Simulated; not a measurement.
# GaCuSe₂: crystal structure

GaCuSe₂ in the tetragonal space group P4̄m2; a = 3.880 Å and c = 5.524 Å. The picture shows the structure after relaxing cell and atoms with LDA.

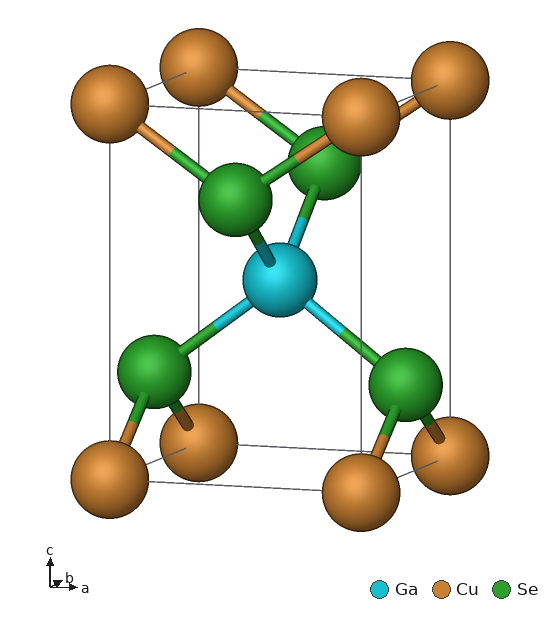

An atom on a face belongs half to this cell, one on an edge a quarter and one at a corner an eighth, since the neighbouring cells share it. That gives:

| element | place | drawn | share of each | atoms |
| --- | --- | --- | --- | --- |
| Ga | inside | 1 | 1 | 1 |
| Cu | at a corner | 8 | 1/8 | 1 |
| Se | on a face | 4 | 1/2 | 2 |

So the cell holds 1 Ga, 1 Cu and 2 Se, which is one formula unit of GaCuSe₂.

Its volume is 83.17 Å³ and the atoms in it weigh 291.21 u, so the density is 291.21 × 1.6605 / 83.17 = 5.81 g/cm³.

The structure was constructed for the calculation and doesn't come from an experiment.

Cost of the run (cell relaxation, LDA, GaCuSe2, 4 atoms, k-mesh 10×10×8, cutoff 420 eV): 2.1 min of wall time on 2 threads of Arm Neoverse V2, shared host.
